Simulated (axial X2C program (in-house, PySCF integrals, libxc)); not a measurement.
# Run report: ZrCa, relativistic diatomic calculation

ZrCa, single determinant with Ω = 4. Computed at this level: PBE0, two-component X2C with atomic mean-field Coulomb and Gaunt terms, Zr dyall-cv3z, Ca dyall-cv3z (cores contracted) (axial X2C program (in-house, PySCF integrals, libxc)).

### The input
```
{"zs": [40, 20], "q": 0, "bas": ["dyall-cv3z", "dyall-cv3z"], "levels": ["PBE0", "HF", "BP86"], "cc": true, "r0": 3.25, "thr": -1.0, "nmax": 90, "npts": 10, "nst": 2, "ntry": 6}
```

The line is the task of a batch: nuclear charges, charge, bases, the levels to run, a first guess of the distance and further settings. This report covers PBE0 with spin-orbit coupling. The log is that of the reference distance 3.227 Å.

Hardware: 1 thread of Intel Xeon @ 2.80GHz (Skylake/Cascade Lake), 24 GiB of memory available, shared host.

Launched within a batch (the task file carries these settings):
```bash
python <driver script> task.json out
```

### The program's output
```
two-component X2C + atomic mean field  PBE0
basis functions 266  fitting functions 1077  grid points 5807
iter        total energy     max residual
   1      -4276.445578068     3.45e+00
   2      -4276.750455332     7.63e-02
   3      -4276.751309854     2.13e-02
   4      -4276.752437519     2.17e-02
   5      -4276.752465365     3.71e-03
   6      -4276.752529968     6.26e-03
   7      -4276.752538004     2.67e-03
   8      -4276.752540612     4.17e-04
   9      -4276.752540700     2.93e-04
  10      -4276.752540730     4.74e-05
  11      -4276.752540742     7.47e-05
  12      -4276.752540748     2.97e-05
  13      -4276.752540749     7.60e-06
converged
one-electron -6158.43458222  Coulomb 1903.15317386  exact exchange -37.11975379  xc functional -113.80437994  nuclear repulsion 131.18740897  atomic mean-field constant -1.73440762
```

### The points of the curve

```csv
R (Å),E (hartree),"dipole (D; origin at the first atom, positive when the second is positive)",highest filled (eV),lowest empty (eV)
3.033,−4276.751095,0.53,−3.68,−1.77
3.130,−4276.752241,0.54,−3.72,−1.78
3.227,−4276.752541,0.57,−3.76,−1.80
3.340,−4276.752073,0.61,−3.80,−1.82
3.453,−4276.750966,0.66,−3.80,−1.84
```

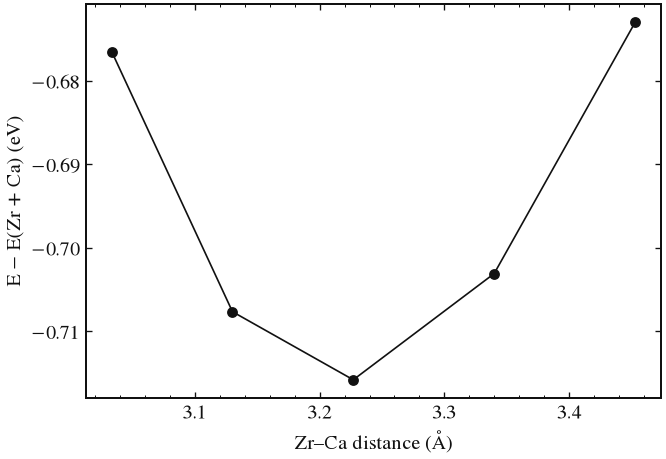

*Energy at 5 bond lengths, for one set of occupations held fixed; the line joins the points.*

A polynomial of degree 3 through 5 points gives rₑ = 3.218 Å, ωₑ = 137.6 cm⁻¹ and Bₑ = 0.05883 cm⁻¹. The minimum lies 0.72 eV below Zr + Ca, each computed as one determinant at the same level.

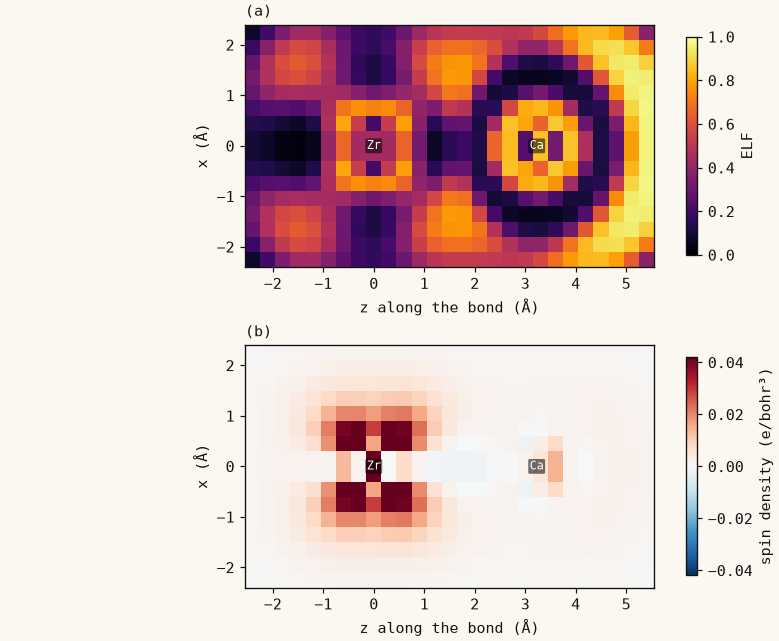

*(a) electron localisation function; (b) spin density, in a plane that holds the axis, at 3.23 Å, on points 0.3 Å apart (one half computed, the other mirrored); the structure near the nuclei is finer than these points.*

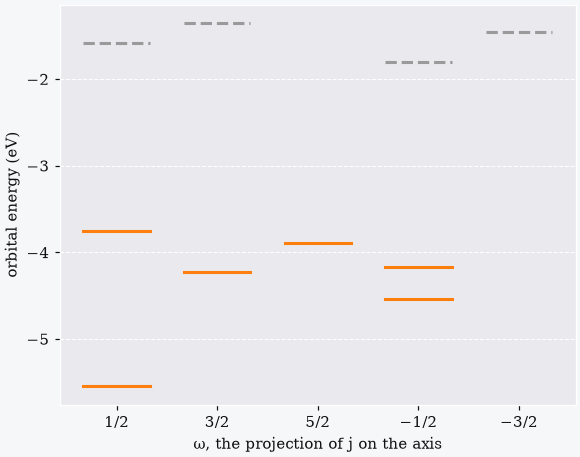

*Orbital energies near the frontier at 3.23 Å, filled (solid) and empty (dashed).*

The highest filled spinor (1/2; 29 % Ca s, 25 % Ca p) lies at −3.76 eV, the lowest empty one (−1/2; 39 % Ca p, 25 % Zr s) at −1.80 eV.

### Results in brief

| quantity | value |
| --- | --- |
| outcome | converged |
| bond length rₑ | 3.218 Å |
| ωₑ | 137.6 cm⁻¹ |
| energy at the minimum | −4276.75254 hartree |
| depth below the fragments | 0.72 eV |
| wall time | 20 s |
| peak memory | 0.65 GiB |

### Remarks

Caveats: 5 of the 10 points asked for were kept.
